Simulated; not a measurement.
## CH3 on Ta(110), hollow start, 2x2 cell: photoemission fingerprints

What would XPS and UPS show for CH3 on Ta(110), hollow start, 2x2 cell? Spin–orbit coupling is left out of the bands throughout.

Method: DFT, PBE, plane-wave PAW, default files, scalar-relativistic.

### Step 1. Starting point

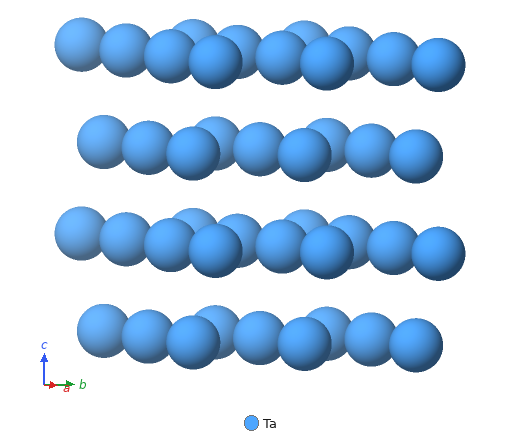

The starting structure, seen from the side, with the c axis up (tantalum blue). 3×2×1 cells are drawn. Some periodic images of atoms are drawn too.

The cell holds 4 atoms: 4 Ta. Cell: a = 3.310 Å, b = 2.867 Å, c = 22.022 Å, α = 90.0°, β = 90.0°, γ = 54.7°. It derives from Ta. Vacuum lies along c.

### Step 2. The clean face

The clean face is the reference for what the added atoms change.

Contents of input.yaml:

```yaml
crystal:
  lattice:
    - [3.31, 0.0, 0.0]
    - [1.655, 2.3405234457, 0.0]
    - [0.0, 0.0, 22.0215703372]
  atoms:
    - { symbol: Ta, position: [0.0, 0.0, 0.659424833] }
    - { symbol: Ta, position: [0.5, 0.0, 0.553141611] }
    - { symbol: Ta, position: [0.0, 0.0, 0.446858389] }
    - { symbol: Ta, position: [0.5, 0.0, 0.340575167] }
kpoints:
  mp_grid: { grid: [16, 16, 1] }
scf:
  occupations: { method: fermi_dirac, width: 0.05 }
  n_extra_bands: 12
hamiltonian:
  xc: pbe
  pseudopotentials: { kind: paw }
output:
  forces: true
  write_potential: true
  volumetric_format: []
  dos:
    projected: true
    de: 0.05
    e_range: [-30, 12]
    method: { smearing: { sigma: 0.1, scheme: gaussian } }
efield:
  axis: 3
  dipole_correction: true
relax:
  f_tol: 0.03
  max_steps: 50
  constraints: [{ sites: [2, 3] }]
```

Launch:

```sh
$ dft run input.yaml --threads 8 --pin off --max-ram 20480MiB --backend cpu --events-out ev --progress --plain --runs-dir out
```

Numbers of over 12 decimals in the logs are rounded to 6 here.

What it wrote:

```text
scf.n_extra_bands = 12 over 26 filled bands (N_el = 52.0): the run solves 38 bands
Engine: dft, x86_64-unknown-linux-gnu
Pseudopotentials: kind: paw
Pseudopotential: Ta, paw, valence charge 13, recommended cutoff 420 eV (normal), Ta.paw
Functional definition: PBE
  parameter kappa = 0.804
  parameter beta = 0.066725
  exchange = pbe_x(kappa = kappa, mu = beta*pi^2/3)
  correlation = pbe_c(beta = beta)
Crystal: 4 atoms, lattice volume = 170.604 Å³
Basis set: ecut = 420 eV, 3347 PW (Γ), exchange–correlation on 48×40×300 points (8 copies of the dense FFT grid, shifted against one another)
Bands: 38, of which v1, the nominal top of the filled ones, is band 26 counted from 1 (25 counted from 0)
Symmetry: 4 space group operations
k-points: 73 of 256
Non-local potential: Ta, projectors of the file, l = 0: 3, l = 1: 2, l = 2: 2, l = 3: 1
PAW form: soft (Blöchl's): semilocal exchange-correlation on the pseudo side does not see the compensation charge
PAW one-centre angular grid: Ta, 590 points (default); XC on 64 Gauss nodes
Initial density: superposition of atomic densities (neutral atoms: chi_scale 0, normalization atom), corrected by the library's trained network
Initial wavefunctions: pseudopotential atomic-orbital guess
Functional: x = pbe(κ = 0.804, μ = 0.219515), c = pbe(β = 0.066725)
SCF iter   1: F=—  HF=-39726.741260 eV  |F-HF|=—  |Δ(HF+E_count)|=         —  Δρ=5.89e-3  dr2=1.22e0  ethr=1.77e-3  p=0.000 e·Å  D=1.66e-13 V/Å  ΔV_dip=-0.00 eV  dr2_dipole=2.81e-6  V_vac-E_F(+/−)=5.02/5.02 eV  ⟨swp⟩=6.7  Hψ=12199  notcnv=0  defer=47
efield: sawtooth ramp at fractional position 0.9500 (placed from the atoms, in the widest stretch of the axis that holds none; the zero of the levels goes with the place), width 0.1000; the density the first Hamiltonian is built on has a dipole p = 0.000 e·Å; the dipole correction subtracts the counter field D = 1.66e-13 V/Å, which shifts the + side's vacuum level by -0.00 eV against the − side's; the planar-averaged density in the ramp window peaks in size at 4.4e-5 e/Å³
preconditioner: auto → LDOS  [metal: Δε(μ)=0.021 eV  Ē_g=5.208 eV  σ=0.050 eV  W_gap=0.10  n_scr=14 (ndim 8)  ℏωp=12.7 eV  f_vac=0.489  D(μ)=5.66/eV (n_scr^D=36)  β→1.0]
SCF iter   2: F=—  HF=-39726.702353 eV  |F-HF|=—  |Δ(HF+E_count)|=   3.89e-2  Δρ=1.70e-3  dr2=9.06e-3  ethr=1.77e-3  p=0.000 e·Å  D=5.84e-6 V/Å  ΔV_dip=-0.00 eV  dr2_dipole=1.32e-6  V_vac-E_F(+/−)=4.85/4.85 eV  ⟨swp⟩=1.0  Hψ=3362  notcnv=0  defer=119
SCF iter   3: F=—  HF=-39726.702121 eV  |F-HF|=—  |Δ(HF+E_count)|=   2.32e-4  Δρ=5.26e-4  dr2=2.55e-3  ethr=1.74e-5  p=-0.000 e·Å  D=-3.77e-7 V/Å  ΔV_dip=0.00 eV  dr2_dipole=7.72e-8  V_vac-E_F(+/−)=4.87/4.87 eV  ⟨swp⟩=2.9  Hψ=5469  notcnv=0  defer=279
SCF iter   4: F=—  HF=-39726.702024 eV  |F-HF|=—  |Δ(HF+E_count)|=   9.71e-5  Δρ=1.36e-4  dr2=1.07e-4  ethr=4.90e-6  p=0.000 e·Å  D=2.06e-6 V/Å  ΔV_dip=-0.00 eV  dr2_dipole=4.86e-12  V_vac-E_F(+/−)=4.86/4.86 eV  ⟨swp⟩=2.4  Hψ=3582  notcnv=0  defer=279
iter 5 did not close the SCF: its close was put off for the readings that it lacked (scf_convergence_deferred on its scf_iter line)
SCF iter   5: F=-39726.702034 eV  HF=-39726.702033 eV  |F-HF|=8.39e-7  |Δ(HF+E_count)|=   8.87e-6  Δρ=3.38e-5  dr2=3.20e-6  ethr=2.06e-7  p=0.000 e·Å  D=1.15e-6 V/Å  ΔV_dip=-0.00 eV  dr2_dipole=4.30e-11  V_vac-E_F(+/−)=4.85/4.85 eV  ⟨swp⟩=2.2  Hψ=3361  notcnv=0  defer=279
SCF iter   6: F=-39726.702035 eV  HF=-39726.702035 eV  |F-HF|=1.40e-7  |Δ(HF+E_count)|=   2.24e-6  Δρ=1.28e-5  dr2=6.56e-7  ethr=6.16e-9  p=0.000 e·Å  D=6.26e-7 V/Å  ΔV_dip=-0.00 eV  dr2_dipole=1.79e-11  V_vac-E_F(+/−)=4.85/4.85 eV  ⟨swp⟩=15.2  Hψ=24249  notcnv=0
SCF 1 converged in 6 iterations: F = -39726.702035 eV  dr2 = 6.56e-7
  greatest PAW one-centre occupation: 0.999 electrons in one spin orbital (limit 2), on the Ta atom at site 3 (counted from 0), in its partial waves of l = 0
relax step   1: F+E_penalty+E_count = -39726.70203505 eV  Δ(F+E_penalty+E_count) = +0.000e0 eV  max|allowed force component| = 4.476e-1 eV/Å  Δτ_max = 0.0000 Å  (6 SCF iters, dr2 threshold 2.25e-5 eV, accepted)
Initial density: handed on by an earlier stage of this run
Initial wavefunctions: those handed on with the density
iter 1 solved again at ethr=2.35e-3 eV; its pass at ethr=3.10e-3 eV (dr2=1.22e0 eV) is discarded
SCF iter   1: F=—  HF=-39726.781908 eV  |F-HF|=—  |Δ(HF+E_count)|=         —  Δρ=1.08e-2  dr2=1.17e0  ethr=2.35e-3  p=0.000 e·Å  D=4.40e-7 V/Å  ΔV_dip=-0.00 eV  dr2_dipole=4.43e-3  V_vac-E_F(+/−)=4.89/4.89 eV  ⟨swp⟩=1.0  Hψ=10552  notcnv=0  defer=236
efield: sawtooth ramp at fractional position 0.9500 (handed on by an earlier solve), width 0.1000; the density the first Hamiltonian is built on has a dipole p = 0.000 e·Å; the dipole correction subtracts the counter field D = 4.40e-7 V/Å, which shifts the + side's vacuum level by -0.00 eV against the − side's; the planar-averaged density in the ramp window peaks in size at 1.8e-5 e/Å³
preconditioner: auto → LDOS  [metal: Δε(μ)=0.003 eV  Ē_g=5.351 eV  σ=0.050 eV  W_gap=0.02  n_scr=14 (ndim 8)  ℏωp=12.7 eV  f_vac=0.497  D(μ)=5.15/eV (n_scr^D=20)  β→1.0]
SCF iter   2: F=—  HF=-39726.719535 eV  |F-HF|=—  |Δ(HF+E_count)|=   6.24e-2  Δρ=6.41e-3  dr2=3.17e-1  ethr=2.25e-3  p=0.015 e·Å  D=1.55e-2 V/Å  ΔV_dip=-0.34 eV  dr2_dipole=1.94e-3  V_vac-E_F(+/−)=4.50/4.84 eV  ⟨swp⟩=2.9  Hψ=4149  notcnv=0  defer=236
SCF iter   3: F=—  HF=-39726.683832 eV  |F-HF|=—  |Δ(HF+E_count)|=   3.57e-2  Δρ=1.89e-3  dr2=2.57e-2  ethr=6.10e-4  p=0.007 e·Å  D=6.93e-3 V/Å  ΔV_dip=-0.15 eV  dr2_dipole=1.18e-3  V_vac-E_F(+/−)=4.71/4.86 eV  ⟨swp⟩=3.2  Hψ=5026  notcnv=0  defer=265
SCF iter   4: F=—  HF=-39726.680059 eV  |F-HF|=—  |Δ(HF+E_count)|=   3.77e-3  Δρ=4.25e-4  dr2=6.83e-4  ethr=4.94e-5  p=0.007 e·Å  D=7.51e-3 V/Å  ΔV_dip=-0.17 eV  dr2_dipole=3.01e-5  V_vac-E_F(+/−)=4.70/4.86 eV  ⟨swp⟩=2.7  Hψ=4707  notcnv=0  defer=268
SCF iter   5: F=—  HF=-39726.680083 eV  |F-HF|=—  |Δ(HF+E_count)|=   2.44e-5  Δρ=1.24e-4  dr2=8.34e-5  ethr=1.31e-6  p=0.007 e·Å  D=7.48e-3 V/Å  ΔV_dip=-0.16 eV  dr2_dipole=1.08e-5  V_vac-E_F(+/−)=4.70/4.86 eV  ⟨swp⟩=2.2  Hψ=3340  notcnv=0  defer=268
SCF iter   6: F=—  HF=-39726.680099 eV  |F-HF|=—  |Δ(HF+E_count)|=   1.58e-5  Δρ=3.85e-5  dr2=1.88e-5  ethr=2.41e-8  p=0.007 e·Å  D=7.30e-3 V/Å  ΔV_dip=-0.16 eV  dr2_dipole=6.77e-6  V_vac-E_F(+/−)=4.70/4.86 eV  ⟨swp⟩=19.3  Hψ=25526  notcnv=0
SCF iter   7: F=-39726.680101 eV  HF=-39726.680102 eV  |F-HF|=9.11e-7  |Δ(HF+E_count)|=   2.76e-6  Δρ=1.30e-5  dr2=1.50e-6  ethr=2.41e-8  p=0.007 e·Å  D=7.23e-3 V/Å  ΔV_dip=-0.16 eV  dr2_dipole=4.41e-8  V_vac-E_F(+/−)=4.70/4.86 eV  ⟨swp⟩=12.6  Hψ=20716  notcnv=0
SCF 2 converged in 7 iterations: F = -39726.680101 eV  dr2 = 1.50e-6
  greatest PAW one-centre occupation: 1.000 electrons in one spin orbital (limit 2), on the Ta atom at site 0 (counted from 0), in its partial waves of l = 0
relax step   2: F+E_penalty+E_count = -39726.68010080 eV  Δ(F+E_penalty+E_count) = +2.193e-2 eV  max|allowed force component| = 8.236e-1 eV/Å  Δτ_max = 0.1931 Å  (7 SCF iters, dr2 threshold 1.25e-5 eV, rejected (line search))
iter 1 solved again at ethr=7.51e-4 eV; its pass at ethr=3.10e-3 eV (dr2=3.90e-1 eV) is discarded
SCF iter   1: F=—  HF=-39726.755646 eV  |F-HF|=—  |Δ(HF+E_count)|=         —  Δρ=5.79e-3  dr2=3.75e-1  ethr=7.51e-4  p=0.007 e·Å  D=7.23e-3 V/Å  ΔV_dip=-0.16 eV  dr2_dipole=4.91e-4  V_vac-E_F(+/−)=4.68/4.84 eV  ⟨swp⟩=1.2  Hψ=9241  notcnv=0  defer=265
efield: sawtooth ramp at fractional position 0.9500 (handed on by an earlier solve), width 0.1000; the density the first Hamiltonian is built on has a dipole p = 0.007 e·Å; the dipole correction subtracts the counter field D = 7.23e-3 V/Å, which shifts the + side's vacuum level by -0.16 eV against the − side's; the planar-averaged density in the ramp window peaks in size at 9.4e-6 e/Å³
preconditioner: auto → LDOS  [metal: Δε(μ)=0.025 eV  Ē_g=5.245 eV  σ=0.050 eV  W_gap=0.12  n_scr=14 (ndim 8)  ℏωp=12.7 eV  f_vac=0.493  D(μ)=5.25/eV (n_scr^D=28)  β→1.0]
SCF iter   2: F=—  HF=-39726.734568 eV  |F-HF|=—  |Δ(HF+E_count)|=   2.11e-2  Δρ=3.31e-3  dr2=7.10e-2  ethr=7.21e-4  p=-0.003 e·Å  D=-2.66e-3 V/Å  ΔV_dip=0.06 eV  dr2_dipole=9.61e-3  V_vac-E_F(+/−)=4.92/4.86 eV  ⟨swp⟩=2.8  Hψ=3966  notcnv=0  defer=266
SCF iter   3: F=—  HF=-39726.725573 eV  |F-HF|=—  |Δ(HF+E_count)|=   9.00e-3  Δρ=1.04e-3  dr2=8.95e-3  ethr=1.37e-4  p=0.003 e·Å  D=3.09e-3 V/Å  ΔV_dip=-0.07 eV  dr2_dipole=6.76e-4  V_vac-E_F(+/−)=4.79/4.86 eV  ⟨swp⟩=2.5  Hψ=4672  notcnv=0  defer=270
SCF iter   4: F=—  HF=-39726.724448 eV  |F-HF|=—  |Δ(HF+E_count)|=   1.12e-3  Δρ=2.44e-4  dr2=4.43e-4  ethr=1.72e-5  p=0.003 e·Å  D=2.69e-3 V/Å  ΔV_dip=-0.06 eV  dr2_dipole=9.94e-5  V_vac-E_F(+/−)=4.80/4.86 eV  ⟨swp⟩=2.1  Hψ=3340  notcnv=0  defer=270
SCF iter   5: F=—  HF=-39726.724446 eV  |F-HF|=—  |Δ(HF+E_count)|=   1.71e-6  Δρ=8.28e-5  dr2=4.48e-5  ethr=8.52e-7  p=0.003 e·Å  D=2.77e-3 V/Å  ΔV_dip=-0.06 eV  dr2_dipole=2.73e-6  V_vac-E_F(+/−)=4.80/4.86 eV  ⟨swp⟩=2.0  Hψ=3333  notcnv=0  defer=270
SCF iter   6: F=—  HF=-39726.724334 eV  |F-HF|=—  |Δ(HF+E_count)|=   1.13e-4  Δρ=1.98e-5  dr2=1.98e-6  ethr=8.62e-8  p=0.003 e·Å  D=2.92e-3 V/Å  ΔV_dip=-0.06 eV  dr2_dipole=5.16e-7  V_vac-E_F(+/−)=4.80/4.86 eV  ⟨swp⟩=2.0  Hψ=3535  notcnv=0  defer=270
SCF iter   7: F=—  HF=-39726.724334 eV  |F-HF|=—  |Δ(HF+E_count)|=   3.79e-7  Δρ=5.95e-6  dr2=1.71e-7  ethr=3.81e-9  p=0.003 e·Å  D=2.96e-3 V/Å  ΔV_dip=-0.07 eV  dr2_dipole=7.13e-9  V_vac-E_F(+/−)=4.80/4.86 eV  ⟨swp⟩=2.5  Hψ=4368  notcnv=0  defer=270
SCF iter   8: F=-39726.724334 eV  HF=-39726.724334 eV  |F-HF|=2.18e-9  |Δ(HF+E_count)|=   8.52e-8  Δρ=1.67e-6  dr2=1.81e-8  ethr=1.92e-10  p=0.003 e·Å  D=3.00e-3 V/Å  ΔV_dip=-0.07 eV  dr2_dipole=1.96e-11  V_vac-E_F(+/−)=4.79/4.86 eV  ⟨swp⟩=16.5  Hψ=21438  notcnv=0
SCF 3 converged in 8 iterations: F = -39726.724334 eV  dr2 = 1.81e-8
relax step   3: F+E_penalty+E_count = -39726.72433416 eV  Δ(F+E_penalty+E_count) = -2.230e-2 eV  max|allowed force component| = 2.027e-2 eV/Å  Δτ_max = 0.0955 Å  (8 SCF iters, accepted)
NSCF: frozen V_eff on 73 k-points
the band table was solved once a step of the walk had ended and its energy, with any forces and stress, was formed, with the checks that follow a solve (13874 applications of the Hamiltonian). They found nothing against the state; the energy, forces and stress were not computed again (output.eigenvalues in the input reference)
WARN: The output density's exchange-correlation potential varies sharply where the density is thin. Do not read a vacuum level from v_tot or v_xc, or from such a field of the output density. On a cell that repeats whose density bears no net charge and no dipole along the vacuum's axis use v_es (v_loc + v_h of the components); under efield.dipole_correction with no amplitude use v_es + v_field, which holds any externa [...]
SCF converged after 8 iterations
Free energy (F): -39726.724334 eV
Harris-Foulkes:  -39726.724334 eV  (|F-HF|=2.18e-9)
Internal energy: -39726.681452 eV  (E = F + TS)
E sigma→0 (E₀):  -39726.702893 eV
Entropy (-TS):   -0.042882 eV (-10.721 meV/atom)
Fermi energy:    5.290179 eV
Dipole field:    D = 0.002992 V/Å  (p = 0.002821 e·Å, saw-weighted, corrected)
Work function:   Φ+ = 4.7948 eV   Φ− = 4.8607 eV
Levels:          The Fermi level and band energies are counted from a zero that moves with the ramp; work functions are not
--- Per-component energies (eV) ---
  E_band       = -1113.534411
  E_kinetic    = 1457.861147
  E_local      = -42247.429197  (includes V_loc(G=0)·N_el)
  E_nonlocal   = 59.619798
  E_hartree    = 20439.309981
  E_xc         = -870.177074
  E_vxc        = -811.295176  (∫ρ·V_xc dr)
  E_paw        = -33585.911834  (= ΣΔE_a)
  E_vpaw       = -450.894263  (= ΣTr[D̂ρ^β])
  E_aug_tail   = 0.000572  (compensation charges beyond the density's cutoff)
  E_efield     = 0.000004  (sawtooth field / dipole correction)
  E_vefield    = 0.003661  (∫n·V_field dr)
  E_ewald      = 15020.045151
  E_smearing   = -0.042882  (= −TS)
  E_closure    = 0.000000  (closes the sum)
  Σ components = -39726.724334   (vs F -39726.724334, Δ=0.00e0)
--- Forces (eV/Å), atoms counted from 1 ---
  atom   1  Ta     0.00000000     0.00000000     0.02027337
  atom   2  Ta     0.00000000    -0.00000000    -0.01148231
  atom   3  Ta     0.00000000    -0.00000000    -0.46748620
  atom   4  Ta     0.00000000     0.00000000     0.45872237
  max |Σ_I F_I| component: 2.72e-5 eV/Å
--- Band table (eV; the first three rows and the last of 73) ---
  k-point 0: bands = [... 22 lower, 4.7882, 5.0032, 5.1144, 5.6802, 5.7221, 5.8677, 6.3114, 6.5660, ... 8 higher]
  k-point 1: bands = [... 22 lower, 4.7965, 5.1463, 5.1564, 5.6066, 5.8198, 5.8825, 6.2195, 6.2712, ... 8 higher]
  k-point 2: bands = [... 22 lower, 4.8581, 5.0399, 5.3916, 5.5289, 5.6027, 5.9124, 6.0532, 6.3325, ... 8 higher]
  k-point 72: bands = [... 22 lower, 4.0229, 4.4821, 4.5083, 4.6812, 5.4757, 5.5239, 5.7528, 7.5447, ... 8 higher]
--- Relaxed structure (3 steps of the walk, 2 accepted, 0 SCFs on fresh bases) ---
  F+E_penalty+E_count = -39726.72433416 eV   max|allowed force component| = 2.027e-2 eV/Å
  atoms:
    - { symbol: Ta, position: [1.132793548421363e-18, -2.265587096842726e-18, 0.655087] }
    - { symbol: Ta, position: [0.5, 0, 0.553215] }
    - { symbol: Ta, position: [0.0, 0.0, 0.446858389] }
    - { symbol: Ta, position: [0.5, 0.0, 0.340575167] }
```

Run time: 5.8 s. Hardware: 8 threads of AMD EPYC 9B45 (Zen 5), shared host; peak memory 0.94 GiB.

Relaxation path:

| step | energy less that of the first step (eV) | largest force component (eV/Å) |
| --- | --- | --- |
| 1 | 0.0000 | 0.4476 |
| 2 | 0.0219 | 0.8236 |
| 3 | -0.0223 | 0.0203 |

Relaxation step 2 was tried and not accepted.

Forces are held to the 4 operations that the run works with; a distortion that breaks them can't arise in this run.

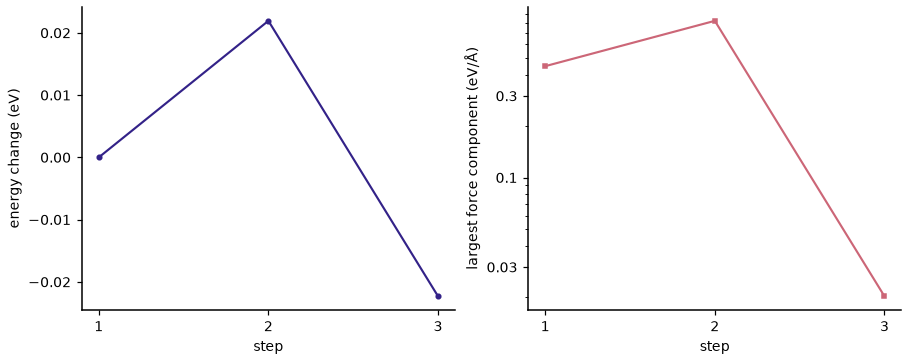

Energy and largest force along the relaxation.

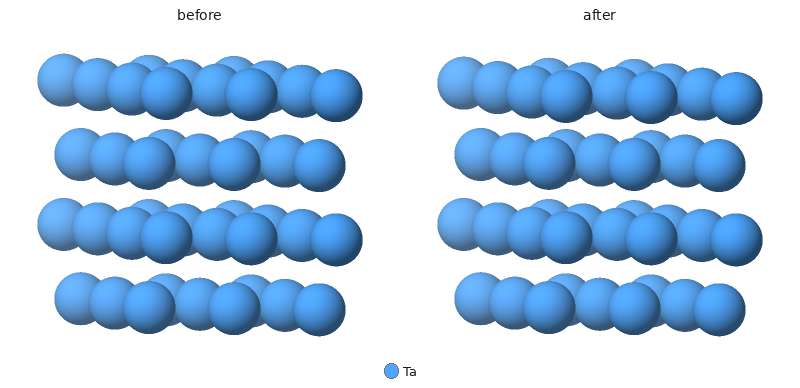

Before and after, at one scale.

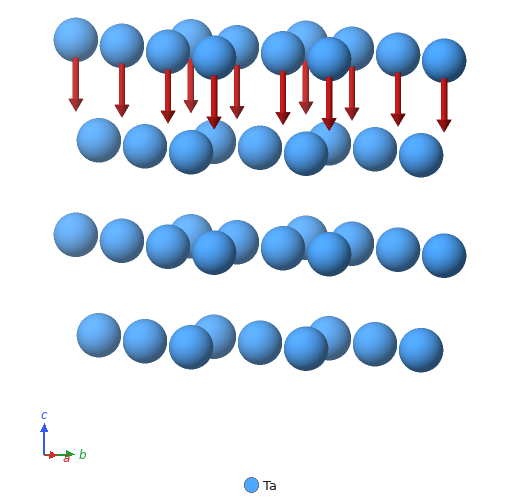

Displacements in the relaxation, exaggerated; the longest in the cell stands for 0.10 Å. 3×2×1 cells are drawn. Some periodic images of atoms are drawn too.

The atoms that moved most (Å):

```csv
atom,dx,dy,dz,length
Ta1,0.000,0.000,-0.096,0.096
```

Final coordinates:

```cif
data_structure
_symmetry_space_group_name_H-M 'P 1'
_symmetry_Int_Tables_number 1
_cell_length_a 3.3100
_cell_length_b 2.8665
_cell_length_c 22.0216
_cell_angle_alpha 90.000
_cell_angle_beta 90.000
_cell_angle_gamma 54.736
_cell_volume 170.60
loop_
_atom_site_label
_atom_site_type_symbol
_atom_site_fract_x
_atom_site_fract_y
_atom_site_fract_z
_atom_site_occupancy
Ta1 Ta 0.00000 0.00000 0.65509 1
Ta2 Ta 0.50000 0.00000 0.55322 1
Ta3 Ta 0.00000 0.00000 0.44686 1
Ta4 Ta 0.50000 0.00000 0.34058 1
```

This step gave:

```yaml
free_energy: -39726.7243 eV
energy_at_zero_smearing: -39726.7029 eV
smearing_term_ts: 0.04288 eV
fermi_energy: 5.290 eV
symmetry_operations: 4
zero_of_energy: Fermi level
share_of_occupied_states_in_no_projected_shell: 0.018 of the occupied states in the window
dos_at_the_fermi_level: 5.109 states/eV/cell
work_function_upper_face: 4.795 eV
work_function_lower_face: 4.861 eV
```

This run's widths, added to any smearing of the DOS itself: Gaussian 0.2 eV, Lorentzian 0.05 eV plus 0.08 an eV of depth. Table of intensity by binding energy, zero at the Fermi level; values in % of the maximum within 13 eV:

```
binding energy (eV)  21.2 eV  40.8 eV  150 eV  1486.7 eV  9251.7 eV
                 -1     1.21     1.21    1.27       1.21       1.30
                  0     44.2     45.7    47.1       43.4       46.5
                  1     93.9     94.6    93.5       92.0       93.0
                  2     33.3     32.9    33.3       32.7       33.3
                  3     45.7     41.8    48.4       47.8       54.1
                  4     19.9     17.2    25.5       22.8       31.8
                  5     4.09     3.83    9.25       5.86       12.5
                  6     1.27     1.23    4.73       2.44       6.94
                  7    0.510    0.491    2.09       1.10       3.39
                  8    0.282    0.266   0.622      0.410      0.899
                  9    0.190    0.179   0.311      0.235      0.408
```

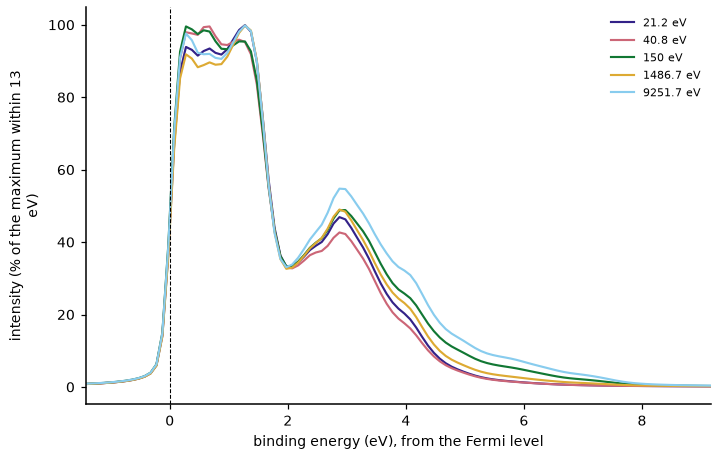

Intensity against binding energy.

(Part 1 of 5 ends here.)

[Logs are printed without paths, hosts, clocks, repeated set-up lines and the standing remarks that a program may print on its own settings, such as how far it seeks lower states.]

[Hosts, paths, dates, database ids (printed as entryN), source tags and the programs' standing remarks are cut or masked in the printed files.]

[Maps of the electrostatic potential energy from the program leave out the sawtooth potential of an applied field or a dipole correction, so their vacuum need not be flat; work functions include it.]
